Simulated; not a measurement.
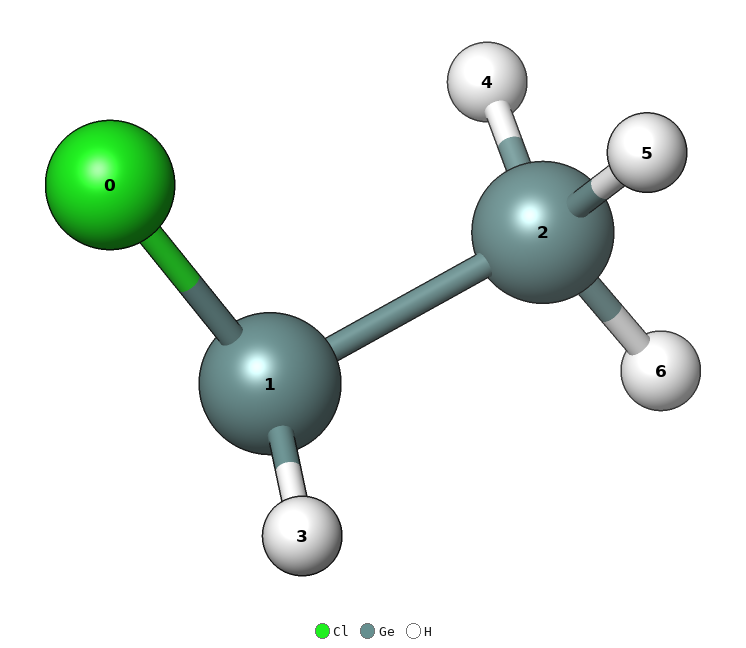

The structure as it stands in the input. Atoms are numbered from 0, in the order of the input.

Input file:

```yaml
crystal:
  periodic: [false, false, false]
  atoms:
    - {symbol: Cl, position_ang: [-2.396617, -1.405408, -0.234234]}
    - {symbol: Ge, position_ang: [-0.227548, -1.422794, -0.230007]}
    - {symbol: Ge, position_ang: [0.513571, 0.901584, -0.152108]}
    - {symbol: H, position_ang: [0.156850, -2.269654, 1.012588]}
    - {symbol: H, position_ang: [0.008564, 1.605442, -1.417168]}
    - {symbol: H, position_ang: [-0.043253, 1.601937, 1.098397]}
    - {symbol: H, position_ang: [2.049633, 0.920994, -0.122969]}
basis:
  gaussian: {orbitals: "6-31G*"}
magnetization: {spin_polarized: true, initial_magnetization: 1}
hamiltonian: {xc: {name: BLYP}}
md: {timestep: 1 fs, n_steps: 50, ensemble: nvt_nose_hoover, temperature: 700, initial_velocities: maxwell_boltzmann, seed: 949}
```

It was started with:

```sh
dft run in.yaml --threads 4 --pin off --events-out ev --progress --plain --max-ram 10444MiB
```

What the program printed (its end):

```
mean field -125611.34432163 eV, -4616.1317613929 hartree, gradient 7.6e-5 eV, S^2 0.751102; 0 other end points of the search recorded, 0 dependent functions left out
the calculation of the forces begins
reference -125611.34467800 eV, -4616.1317744890 hartree; 43, 42 occupied and 54, 55 virtual orbitals, 1129 factors
md step    49: t =    49.00 fs  T =   605.1 K  F+E_penalty+E_count = -125611.34432163 eV  E_kin = 0.391108 eV  conserved = -125610.97671119 eV  (29 SCF iters)
these checks for a lower state are left out or cut short: starts, cluster_reference, orbital_swaps, neighbouring_geometries, increment
1129 factors; their error is unknown
mean field -125611.32164663 eV, -4616.1309281018 hartree, gradient 7.5e-5 eV, S^2 0.751103; 0 other end points of the search recorded, 0 dependent functions left out
the calculation of the forces begins
reference -125611.32200274 eV, -4616.1309411887 hartree; 43, 42 occupied and 54, 55 virtual orbitals, 1129 factors
1129 factors; their error is unknown
mean field -125611.32164663 eV, -4616.1309281018 hartree, gradient 7.5e-5 eV, S^2 0.751103; 1 other end points of the search recorded, 0 dependent functions left out
the calculation of the forces begins
reference -125611.32200274 eV, -4616.1309411887 hartree; 43, 42 occupied and 54, 55 virtual orbitals, 1129 factors
md step    50: t =    50.00 fs  T =   572.2 K  F+E_penalty+E_count = -125611.32164663 eV  E_kin = 0.369793 eV  conserved = -125610.97644454 eV  (31 SCF iters)
Total energy: -125611.32200274 eV, -4616.1309411887 hartree
Atom 0 at    -2.537044    -1.491182    -0.174884 Å, force     0.688995     0.064356     0.043649 eV/Å
Atom 1 at    -0.234303    -1.464039    -0.271160 Å, force    -0.364472     0.345793    -0.632450 eV/Å
Atom 2 at     0.589450     0.977823    -0.145212 Å, force    -0.297446    -0.206916     0.281194 eV/Å
Atom 3 at     0.201647    -2.250228     0.998166 Å, force     0.036566    -0.215527     0.440007 eV/Å
Atom 4 at     1.062512     1.733126    -1.402129 Å, force     0.067535    -0.147977    -0.287079 eV/Å
Atom 5 at    -0.709171     1.614114     0.346759 Å, force    -0.492088     0.339773     0.032210 eV/Å
Atom 6 at     1.574810     1.256818     1.009160 Å, force     0.360910    -0.179503     0.122468 eV/Å
Dipole moment:     0.543978     0.115017    -0.014564 e Å
```

The calculation finished and met its thresholds.

The calculation behind this (7 atoms in its input) took 79 s of wall time on 4 threads of Arm Neoverse V1. The host was shared, and the program was a development build.
